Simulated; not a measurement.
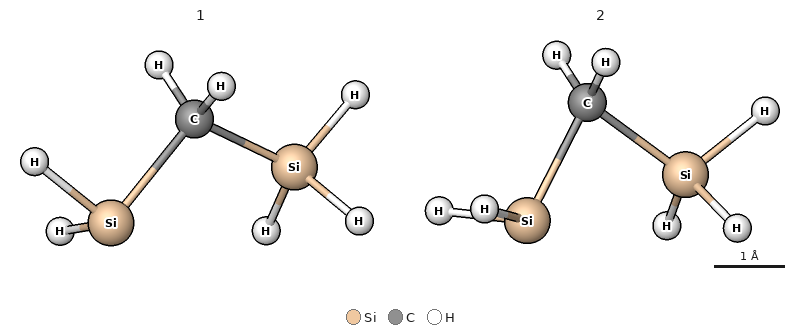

Two geometries of CH$_{7}$Si$_{2}$ (charge −1), drawn at one scale. One is the start of a relaxation, the other its converged end. The picture is a ball-and-stick view, seen at a tilt.

These are results of an electronic-structure code, RKS PBE0-D4/def2-TZVPD, not measurements. (force threshold 0.005 eV/Å; at most 200 steps)

> Which of the two is the end point?

Structure 1 is the relaxed one. The energy falls by 10.8 kcal/mol in 14 accepted moves (16 points after the start). Largest force component: 1.4 eV/Å at the start, 0.0015 eV/Å at the end. The line search rejected the trial steps at points 4, 10 of the run, counted from 0. The atom that moves furthest after the best rigid fit is an H atom (1.04 Å). By element the largest moves are H 1.04 Å, Si 0.47 Å, C 0.31 Å. Among the contacts that change: Si–Si 2.545 → 3.117 Å, C–Si 1.921 → 1.984 Å, H–Si 1.550 → 1.511 Å, H–Si 1.504 → 1.541 Å. Among the angles between lasting bonds that change: Si–C–Si 84.4° → 109.0°, Si–C–H 116.7° → 107.9°, H–Si–H 114.6° → 106.8°. Among other motions, groups turn about C–Si by about 45°. The run took 83 s on 2 threads of Arm Neoverse V2 (shared host).
